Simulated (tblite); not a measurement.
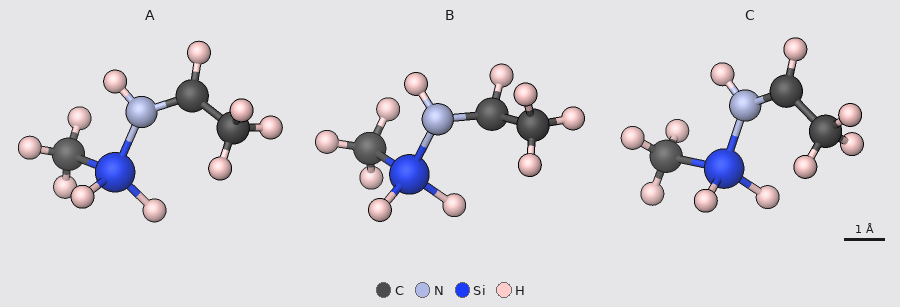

3 geometries from one relaxation of C₃H₁₀NSi (multiplicity 2), in shuffled order. Style: ball-and-stick. Shown at a tilt.

Computed with tblite 0.8.0, GFN2-xTB geometry optimisation, gas phase. 

Put them in the order of the run, from the start to the converged end.

B, A, C. They are steps 0, 28, 94, at +96.6 kJ/mol, +25.5 kJ/mol relative to the last. The energy falls by 96.6 kJ/mol in 94 geometry steps. The atom that moves furthest after the best rigid fit is an H atom (1.37 Å). By element the largest moves are H 1.37 Å, C 0.89 Å, N 0.74 Å, Si 0.46 Å. Near-neighbour distances that change, for instance: C–N 1.438 → 1.376 Å, N–Si 1.780 → 1.729 Å, C–H 1.128 → 1.086 Å, H–N 1.049 → 1.009 Å. Among the angles between lasting bonds that change: C–N–Si 107.0° → 129.0°, C–C–H 107.4° → 120.2°, C–C–N 114.2° → 120.3°. Among other motions, groups turn about C–Si by about 25°. Cost: 0.52 s on 1 thread of Arm Neoverse V1 (shared host).
